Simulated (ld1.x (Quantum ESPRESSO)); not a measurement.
# Pseudopotential generation for ytterbium: ultrasoft, PBEsol

Task: generate the file, and judge it by its errors in other configurations, its logarithmic derivatives, its ghosts and its cutoff.

Program: ld1.x (Quantum ESPRESSO) 7.5. Reference atom: PBEsol, scalar-relativistic, spherical and spin-unpolarised. All values are calculated.

## (1) The design

Typed settings, in words:

* element: ytterbium (Yb, Z = 70)
* type: ultrasoft
* frozen core: [Kr]
* valence charge: 34
* reference configuration: 4d10 4f14 5s2 5p6 5d0 6s2 6p0
* partial waves: 5s (bound): rcut 1.55, rcutus 1.90 bohr; 6s (bound): rcut 1.55, rcutus 1.90 bohr; 5p (bound): rcut 2.25, rcutus 3.00 bohr; 6p (bound, empty): rcut 2.25, rcutus 3.00 bohr; 4d (bound): rcut 0.75, rcutus 0.90 bohr; 5d (bound, empty): rcut 0.75, rcutus 0.90 bohr; 4f (bound): rcut 0.85, rcutus 0.90 bohr; 4f channel at 3.1 Ry: rcut 0.85, rcutus 0.90 bohr
* local potential: all-electron potential smoothed inside 0.70 bohr (lloc = -1)
* core correction: a·sin(br)/r model core inside 0.75 bohr
* augmentation charge: PSQ, radius 0.85 bohr

## (2) Generation

File Yb.in:

```
 &input
   title='Yb', zed=70., rel=1, dft='PBESOL', iswitch=3,
   config='[Xe] 4f14 5d0 6s2 6p0',
   nld=4, rlderiv=3.25, eminld=-15.0, emaxld=5.0, deld=0.04
 /
 &inputp
   pseudotype=3, tm=.true., lloc=-1, rcloc=0.70,
   nlcc=.true., rcore=0.75,
   which_augfun='PSQ', rmatch_augfun=0.85,
   file_pseudopw='Yb.UPF', file_wfcaegen='ae.wfc', file_wfcncgen='nc.wfc', file_beta='beta', file_chi='chi', file_wfcusgen='us.wfc'
 /
8
5S  1  0   2.00   0.00  1.55  1.90  0.0
6S  2  0   2.00   0.00  1.55  1.90  0.0
5P  2  1   6.00   0.00  2.25  3.00  0.0
6P  3  1   0.00   0.00  2.25  3.00  0.0
4D  3  2  10.00   0.00  0.75  0.90  0.0
5D  4  2   0.00   0.00  0.75  0.90  0.0
4F  4  3  14.00   0.00  0.85  0.90  0.0
4F  4  3   0.00   3.10  0.85  0.90  0.0
 &test
   configts(1)='4d10 4f14 5s2 5p6 5d0 6s2 6p0'
 /
```

Command:

```sh
$ ld1.x < Yb.in > Yb.out
```

What the program wrote to Yb.out (without the banner and most projector matrices):

```text
     Program LD1 v.7.5
     --------------------------- All-electron run ----------------------------

     Yb
     scalar relativistic calculation

     atomic number is 70.00
     dft =PBESOL   lsd =0 sic =0 latt =0  beta=0.20 tr2=1.0E-14
     Exchange-correlation= PBESOL
                           (   1   4  10   8   0   0   0)
     mesh =1269 r(mesh) =  99.63413 a.u. xmin = -7.00 dx = 0.01250
     1 Ry =  13.60569312 eV, c = 137.03599908

     n l     nl                  e(Ry)          e(Ha)          e(eV)
     1 0     1S 1( 2.00)     -4499.7418     -2249.8709    -61222.1055
     2 0     2S 1( 2.00)      -762.3879      -381.1940    -10372.8161
     2 1     2P 1( 6.00)      -671.9551      -335.9775     -9142.4144
     3 0     3S 1( 2.00)      -171.8240       -85.9120     -2337.7846
     3 1     3P 1( 6.00)      -144.5695       -72.2848     -1966.9685
     4 0     4S 1( 2.00)       -33.7819       -16.8909      -459.6255
     4 1     4P 1( 6.00)       -24.8361       -12.4180      -337.9119
     3 2     3D 1(10.00)      -111.3884       -55.6942     -1515.5160
     5 0     5S 1( 2.00)        -4.0404        -2.0202       -54.9721
     5 1     5P 1( 6.00)        -2.0182        -1.0091       -27.4595
     4 2     4D 1(10.00)       -13.0682        -6.5341      -177.8024
     4 3     4F 1(14.00)        -0.2249        -0.1124        -3.0596
     5 2     5D 1( 0.00)        -0.0499        -0.0249        -0.6784
     6 0     6S 1( 2.00)        -0.2893        -0.1447        -3.9362
     6 1     6P 1( 0.00)        -0.0797        -0.0398        -1.0841

     final scf error:  7.7E-15 reached in  34 iterations

     Etot =  -28110.876065 Ry,  -14055.438033 Ha, -382467.953163 eV

     Ekin =   30636.252158 Ry,   15318.126079 Ha,  416827.445300 eV
     Encl =  -69211.796673 Ry,  -34605.898336 Ha, -941674.466021 eV
     Eh   =   11041.470558 Ry,    5520.735279 Ha,  150226.860045 eV
     Exc  =    -576.802109 Ry,    -288.401054 Ha,   -7847.792487 eV

     normalization and overlap integrals

     s(1S/1S) =  1.000000  <r> =   0.0197  <r2> =    0.0005  r(max) =   0.0123
     s(2S/2S) =  1.000000  <r> =   0.0833  <r2> =    0.0082  r(max) =   0.0708
     s(2P/2P) =  1.000000  <r> =   0.0742  <r2> =    0.0067  r(max) =   0.0572
     s(3S/3S) =  1.000000  <r> =   0.2168  <r2> =    0.0537  r(max) =   0.1997
     s(3P/3P) =  1.000000  <r> =   0.2163  <r2> =    0.0542  r(max) =   0.1972
     s(4S/4S) =  1.000000  <r> =   0.4880  <r2> =    0.2689  r(max) =   0.4557
     s(4P/4P) =  1.000000  <r> =   0.5184  <r2> =    0.3059  r(max) =   0.4790
     s(3D/3D) =  1.000000  <r> =   0.1961  <r2> =    0.0451  r(max) =   0.1595
     s(5S/5S) =  1.000000  <r> =   1.2080  <r2> =    1.6462  r(max) =   1.0661
     s(5P/5P) =  1.000000  <r> =   1.4507  <r2> =    2.4070  r(max) =   1.2386
     s(4D/4D) =  1.000000  <r> =   0.5602  <r2> =    0.3646  r(max) =   0.4912
     s(4F/4F) =  1.000001  <r> =   0.7912  <r2> =    0.8859  r(max) =   0.4851
     s(5D/5D) =  1.000000  <r> =   3.8321  <r2> =   19.6663  r(max) =   2.1202
     s(6S/6S) =  1.000000  <r> =   3.9084  <r2> =   17.4593  r(max) =   3.2838
     s(6P/6P) =  1.000000  <r> =   5.7870  <r2> =   39.0182  r(max) =   4.6600

     ------------------------ End of All-electron run ------------------------

     --------------------- Generating US pseudopotential ---------------------

      Generating local potential from pseudized AE potential:
      Matching radius rcloc =   0.7000

      Local pseudo, rcloc= 0.706 Estimated cut-off energy=    49.78 Ry

      Computing core charge for nlcc:

       r > 0.75 : true rho core
       r < 0.75 : rho core = a sin(br)/r    a=  19.31  b=   3.62

      Integrated core pseudo-charge :   5.00
      Wfc-us  5S rcutus= 1.918  Estimated cut-off energy=    14.88 Ry
      Wfc-us  6S rcutus= 1.918  Estimated cut-off energy=    29.82 Ry
      Wfc-us  5P rcutus= 3.009  Estimated cut-off energy=     9.79 Ry
      Wfc-us  6P rcutus= 3.009  Estimated cut-off energy=    18.40 Ry
      Wfc-us  4D rcutus= 0.906  Estimated cut-off energy=   148.46 Ry
      Wfc-us  5D rcutus= 0.906  Estimated cut-off energy=   259.69 Ry
      Wfc-us  4F rcutus= 0.906  Estimated cut-off energy=   191.29 Ry
      Wfc-us  4F rcutus= 0.906  Estimated cut-off energy=   232.10 Ry

     Q pseudized with Bessel functions
     Expected ecutrho=    1628.3256 due to l1=  3   l2=  3

     ------------------- End of pseudopotential generation -------------------

     [... the all-electron block is printed once more ...]


     Computing logarithmic derivative in   3.26342
     Computing logarithmic derivative in   3.26342
     Computing the partial wave expansion
     R is outside the sphere for l=    0 j= 0.00
     R is outside the sphere for l=    0 j= 0.00
     R is outside the sphere for l=    1 j= 0.00
     R is outside the sphere for l=    1 j= 0.00
     R is outside the sphere for l=    2 j= 0.00
     R is outside the sphere for l=    2 j= 0.00
     R is outside the sphere for l=    3 j= 0.00
     R is outside the sphere for l=    3 j= 0.00

     ---------------------- Testing the pseudopotential ----------------------

     Yb
     scalar relativistic calculation

     atomic number is 70.00   valence charge is 34.00
     dft =PBESOL   lsd =0 sic =0 latt =0  beta=0.20 tr2=1.0E-14
     mesh =1269 r(mesh) =  99.63413 xmin = -7.00 dx = 0.01250

     n l     nl             e AE (Ry)        e PS (Ry)    De AE-PS (Ry)
     3 2     4D   1(10.00)      -13.06823      -13.06820       -0.00003
     4 3     4F   1(14.00)       -0.22488       -0.22481       -0.00007
     1 0     5S   1( 2.00)       -4.04038       -4.04036       -0.00002
     2 1     5P   1( 6.00)       -2.01824       -2.01821       -0.00003
     4 2     5D   1( 0.00)       -0.04986       -0.04981       -0.00005
     2 0     6S   1( 2.00)       -0.28930       -0.28930       -0.00000
     3 1     6P   1( 0.00)       -0.07968       -0.07968       -0.00000

     eps = 7.6E-15  iter = 13

     Etot =  -28110.876065 Ry,  -14055.438033 Ha, -382467.953163 eV
     Etotps = -1372.268321 Ry,    -686.134160 Ha,  -18670.661657 eV

     Ekin =     424.717139 Ry,     212.358570 Ha,    5778.571057 eV
     Encl =   -3640.308049 Ry,   -1820.154025 Ha,  -49528.914191 eV
     Ehrt =    1229.488058 Ry,     614.744029 Ha,   16728.037220 eV
     Ecxc =    -110.417180 Ry,     -55.208590 Ha,   -1502.302267 eV
     (Ecc =     -10.611269 Ry,      -5.305635 Ha,    -144.373674 eV)
     Epseu=     724.251711 Ry,     362.125856 Ha,    9853.946524 eV

     ---------------------- End of pseudopotential test ----------------------
```

It took 2.9 s on 1 thread of Neoverse-V2, shared host. (Generation and the later configuration tests together.)

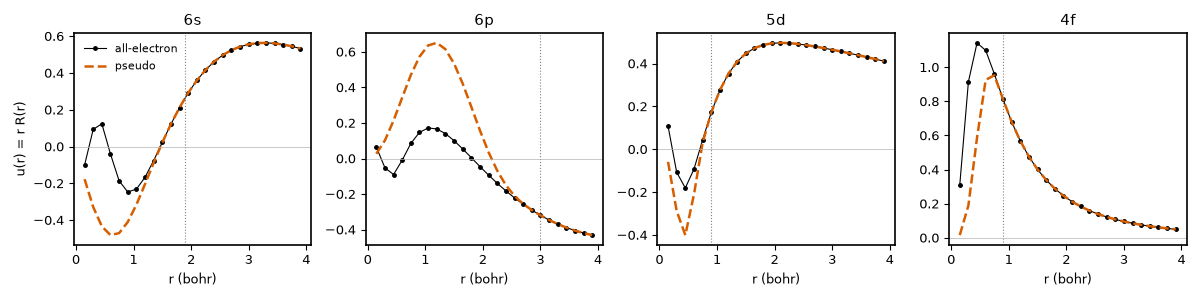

Bound waves of the atom and their pseudo partners (6s, 6p, 5d, 4f), with the matching radii dotted. The curves join 26 sampled radii, too few to resolve the innermost nodes.

## (3) Configuration tests

File Yb.test.in:

```
 &input
   title='Yb', zed=70., rel=1, dft='PBESOL', iswitch=2,
   config='[Xe] 4f14 5d0 6s2 6p0'
 /
 &test
   file_pseudo='Yb.UPF', nconf=8,
   configts(1)='4d10 4f14 5s2 5p6 5d0 6s2 6p0',
   configts(2)='4d10 4f14 5s2 5p6 5d0 6s1 6p0',
   configts(3)='4d10 4f14 5s2 5p6 5d0 6s0 6p0',
   configts(4)='4d10 4f13 5s2 5p6 5d0 6s0 6p0',
   configts(5)='4d10 4f14 5s2 5p6 5d0.5 6s1.5 6p0',
   configts(6)='4d10 4f14 5s2 5p6 5d0 6s1.5 6p0',
   configts(7)='4d10 4f14 5s2 5p6 5d0 6s1 6p1',
   configts(8)='4d10 4f13 5s2 5p6 5d1 6s2 6p0'
 /
```

Command:

```sh
$ ld1.x < Yb.test.in > Yb.test.out
```

Yb.test.out, the pseudopotential blocks:

```text
     ---------------------- Testing the pseudopotential ----------------------

     Yb
     scalar relativistic calculation

     atomic number is 70.00   valence charge is 34.00
     dft =PBESOL   lsd =0 sic =0 latt =0  beta=0.20 tr2=1.0E-14
     mesh =1269 r(mesh) =  99.63413 xmin = -7.00 dx = 0.01250

     n l     nl             e AE (Ry)        e PS (Ry)    De AE-PS (Ry)
     3 2     4D   1(10.00)      -13.06823      -13.06820       -0.00003
     4 3     4F   1(14.00)       -0.22488       -0.22481       -0.00007
     1 0     5S   1( 2.00)       -4.04038       -4.04036       -0.00002
     2 1     5P   1( 6.00)       -2.01824       -2.01821       -0.00003
     4 2     5D   1( 0.00)       -0.04986       -0.04981       -0.00005
     2 0     6S   1( 2.00)       -0.28930       -0.28930       -0.00000
     3 1     6P   1( 0.00)       -0.07968       -0.07968       -0.00000

     eps = 6.2E-15  iter = 13

     Etot =  -28110.876065 Ry,  -14055.438033 Ha, -382467.953163 eV
     Etotps = -1372.268320 Ry,    -686.134160 Ha,  -18670.661649 eV

     Ekin =     424.717140 Ry,     212.358570 Ha,    5778.571064 eV
     Encl =   -3640.308049 Ry,   -1820.154025 Ha,  -49528.914191 eV
     Ehrt =    1229.488058 Ry,     614.744029 Ha,   16728.037218 eV
     Ecxc =    -110.417180 Ry,     -55.208590 Ha,   -1502.302267 eV
     (Ecc =     -10.611269 Ry,      -5.305635 Ha,    -144.373674 eV)
     Epseu=     724.251711 Ry,     362.125856 Ha,    9853.946527 eV

     ---------------------- End of pseudopotential test ----------------------

     ---------------------- Testing the pseudopotential ----------------------

     Yb
     [...]
     n l     nl             e AE (Ry)        e PS (Ry)    De AE-PS (Ry)
     3 2     4D   1(10.00)      -13.56229      -13.56217       -0.00012
     4 3     4F   1(14.00)       -0.72019       -0.72032        0.00013
     1 0     5S   1( 2.00)       -4.54179       -4.54230        0.00051
     2 1     5P   1( 6.00)       -2.51872       -2.51875        0.00003
     4 2     5D   1( 0.00)       -0.47562       -0.47584        0.00022
     2 0     6S   1( 1.00)       -0.68059       -0.68060        0.00001
     3 1     6P   1( 0.00)       -0.40311       -0.40303       -0.00008

     eps = 2.1E-15  iter = 11

     Etot =  -28110.395071 Ry,  -14055.197535 Ha, -382461.408896 eV
     Etotps = -1371.787124 Ry,    -685.893562 Ha,  -18664.114643 eV
     dEtot_ae =       0.480995 Ry
     dEtot_ps =       0.481196 Ry,   Delta E=      -0.000201 Ry

     [...]
     ---------------------- End of pseudopotential test ----------------------

     ---------------------- Testing the pseudopotential ----------------------

     Yb
     [...]
     n l     nl             e AE (Ry)        e PS (Ry)    De AE-PS (Ry)
     3 2     4D   1(10.00)      -14.13898      -14.13947        0.00049
     4 3     4F   1(14.00)       -1.29810       -1.29932        0.00123
     1 0     5S   1( 2.00)       -5.12795       -5.12970        0.00176
     2 1     5P   1( 6.00)       -3.10080       -3.10247        0.00167
     4 2     5D   1( 0.00)       -0.97780       -0.97888        0.00108
     2 0     6S   1( 0.00)       -1.10689       -1.10749        0.00060
     3 1     6P   1( 0.00)       -0.75592       -0.75647        0.00055

     eps = 2.0E-15  iter = 13

     Etot =  -28109.503842 Ry,  -14054.751921 Ha, -382449.283110 eV
     Etotps = -1370.895287 Ry,    -685.447644 Ha,  -18651.980582 eV
     dEtot_ae =       1.372224 Ry
     dEtot_ps =       1.373033 Ry,   Delta E=      -0.000810 Ry

     [...]
     ---------------------- End of pseudopotential test ----------------------
```

5 tests gave no usable energy difference (4d10 4f13 5s2 5p6 5d0 6s0 6p0; 4d10 4f14 5s2 5p6 5d0.5 6s1.5 6p0; 4d10 4f14 5s2 5p6 5d0 6s1.5 6p0; 4d10 4f14 5s2 5p6 5d0 6s1 6p1; others); the test run stopped with "negative rho".

The tests as a table, with energies relative to 4d10 4f14 5s2 5p6 5d0 6s2 6p0. The frozen-core shift comes from a second all-electron run, not shown, with the core orbitals held at their reference shape; it is that run's ΔE less the relaxed one.

| valence configuration | charge | ΔE all-electron (eV) | error AE − PS (meV) | frozen-core shift (meV) |
| --- | --- | --- | --- | --- |
| 4d10 4f14 5s2 5p6 5d0 6s1 6p0 | +1 | 6.544 | -2.7 | +3.7 |
| 4d10 4f14 5s2 5p6 5d0 6s0 6p0 | +2 | 18.670 | -11 | +9.6 |

## (4) Does it scatter like the atom?

Taken from the files of the generation run. The phase is arctan(r·u′/u) with u = r·R, unwrapped, with energies in Ry. A pole is an energy at which the radial function vanishes at the test radius. The pseudo phase is shifted by a multiple of π to meet the all-electron one at the reference energy. Levels narrower than the energy grid can be missing from the poles. Left out: s, p, d, where the overlap operator is not positive , so their phases aren't trusted. The last column is the largest difference on the grid between −1 and +1 Ry.

```tsv
channel	radius (bohr)	reference (Ry)	poles AE	poles PS	window around the reference with phases within 0.05 rad (Ry)	largest difference near zero (rad)
f	3.26	-0.22	-0.22, 2.92	-0.22, 2.92	the whole range	0.000
```

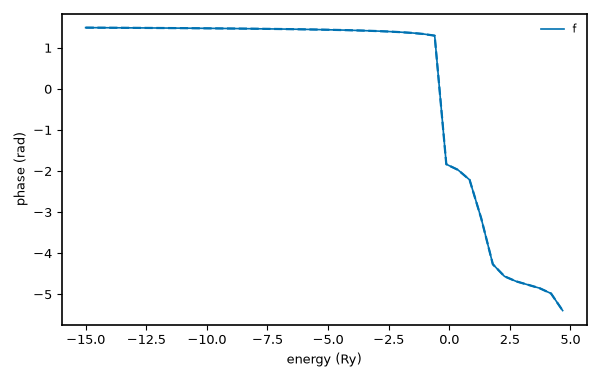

All-electron (solid) and pseudo (dashed) phases against energy.

## (5) Cutoff and ghost test in a Bessel basis

A separate test, outside the generator: the pseudo-atom's Hamiltonian at the reference potential is diagonalised in spherical Bessel functions j_l(qr) that vanish at 20 bohr, with q² up to the cutoff.

No cutoffs are read. The overlap operator is not positive in s, p, d (lowest eigenvalue -6.059), so the test is not defined there. The ghost test is not conclusive.

## (6) Summary of results

| quantity | value |
| --- | --- |
| cutoffs | not determined |
| bound ghosts | not determined |
| largest test error (AE − PS) | -11 meV, for 4d10 4f14 5s2 5p6 5d0 6s0 6p0 (5 tests unsolved) |
| largest phase difference near zero energy, channels read | 0.000 rad |
| lowest eigenvalue of the overlap (Bessel basis) | -6.059 (d) |
| density cutoff estimated by the generator | 1628 Ry |

What this shows: The overlap operator is not positive definite in s, p, d, so a plane-wave run would break down once the basis is large enough. By total energies transferability is good where solved: the largest error is 11 meV on 18.7 eV, for 4d10 4f14 5s2 5p6 5d0 6s0 6p0. Freezing the core accounts for most of it. The test run broke off, so later configurations gave nothing; the verdict rests on few tests. No cutoffs are read. Ghosts could not be judged. Near zero energy the phases of the channels with partial waves that could be evaluated agree within 0.001 rad. These are tests on the free atom; a crystal test is still owed.
